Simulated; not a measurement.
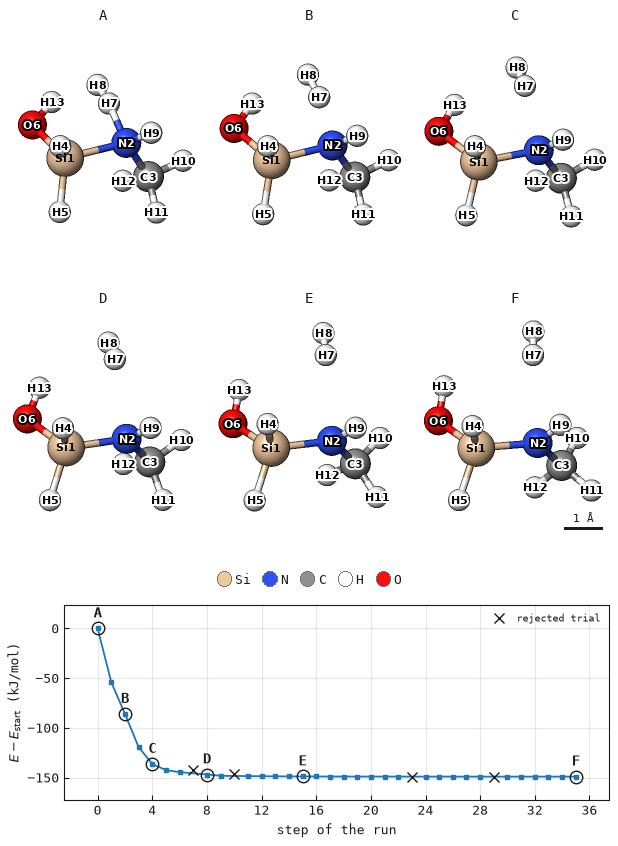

Frames of a relaxation of CH9NOSi (started from a transition state, displaced along its imaginary mode), marked on the history of the run. A ball-and-stick model, seen from a free direction.

The calculation used RKS PBE0-D4/def2-TZVP.

Input
```yaml
crystal:
  periodic: [false, false, false]
  atoms:
    - {symbol: Si, position_ang: [-1.242864, 0.622124, 0.280702]}
    - {symbol: N, position_ang: [-0.045383, -0.686279, 0.047741]}
    - {symbol: C, position_ang: [0.765859, -0.619347, -1.180892]}
    - {symbol: H, position_ang: [-2.489067, 0.063046, 0.912284]}
    - {symbol: H, position_ang: [-1.610688, 1.103329, -1.062007]}
    - {symbol: O, position_ang: [-0.434904, 1.629731, 1.187556]}
    - {symbol: H, position_ang: [0.728774, -0.190379, 1.040928]}
    - {symbol: H, position_ang: [1.347597, 0.255615, 1.473028]}
    - {symbol: H, position_ang: [-0.350668, -1.634594, 0.239648]}
    - {symbol: H, position_ang: [1.571012, -1.365119, -1.143132]}
    - {symbol: H, position_ang: [0.163338, -0.800045, -2.062982]}
    - {symbol: H, position_ang: [1.240167, 0.376097, -1.245072]}
    - {symbol: H, position_ang: [0.356725, 1.245722, 1.512198]}
basis:
  gaussian: {orbitals: def2-TZVP}
hamiltonian: {xc: pbe0, dispersion: d4}
relax: {f_tol: 0.005, max_steps: 200}
```

Launched with:
```bash
dft run in.yaml --threads 4 --pin off --events-out ev --progress --plain --max-ram 9574MiB
```

Q: What happens along the run?

A: The energy falls by 148.9 kJ/mol in 31 accepted moves (35 points after the start). Largest force component: 2.7 eV/Å at the start, 0.002 eV/Å at the end. The line search rejected the trial steps at points 7, 10, 23, 29 of the run, counted from 0. H8 moves most after the best rigid fit: 1.19 Å. Largest moves by element: H 1.19 Å, N 0.50 Å, O 0.39 Å, Si 0.19 Å, C 0.17 Å. Some distances before and after: N2–H7 1.353 → 2.723 Å, H7–H8 0.877 → 0.748 Å, Si1–N2 1.789 → 1.705 Å, Si1–O6 1.578 → 1.648 Å. Among the angles between lasting bonds that change: H5–Si1–O6 116.3° → 102.0°, N2–Si1–O6 101.5° → 114.6°, Si1–N2–C3 116.3° → 126.0°. Among other motions, groups turn about Si1–O6 by about 45°. From step 0 to 2: H8 moves most (0.34 Å), energy −85.9 kJ/mol. From step 2 to 4: H7 moves most (0.39 Å), energy −50.3 kJ/mol. From step 4 to 8: H8 moves most (0.35 Å), energy −10.6 kJ/mol. From step 8 to 15: H8 moves most (0.40 Å), energy −1.97 kJ/mol. From step 15 to 35: H12 moves most (0.38 Å), energy −0.17 kJ/mol.

```csv
step,"E − E(0), kJ/mol","largest force component, eV/Å",note
0,0.00,2.6510,
1,-54.14,1.6471,
2,-85.92,1.7353,
3,-119.26,1.2271,
4,-136.24,0.6887,
5,-142.40,0.4001,
6,-144.44,0.3446,
7,-142.30,0.9147,rejected
8,-146.81,0.1806,
9,-148.09,0.0509,
10,-146.80,0.4608,rejected
11,-148.42,0.0353,
13,-148.63,0.0682,
14,-148.70,0.0540,
15,-148.77,0.0721,
17,-148.83,0.0354,
18,-148.85,0.0233,
19,-148.86,0.0535,
21,-148.88,0.0245,
22,-148.90,0.0145,
23,-148.88,0.0947,rejected
24,-148.91,0.0207,
26,-148.92,0.0259,
27,-148.93,0.0053,
28,-148.93,0.0053,
30,-148.93,0.0076,
31,-148.94,0.0130,
32,-148.94,0.0059,
34,-148.94,0.0025,
35,-148.94,0.0020,
```

Time and hardware: the PBE0-D4/def2-TZVP run behind this (13 atoms in its input) took 95 s (wall time) on 4 threads of Arm Neoverse V1. The host was shared, so the time is rough. The program was a development build.
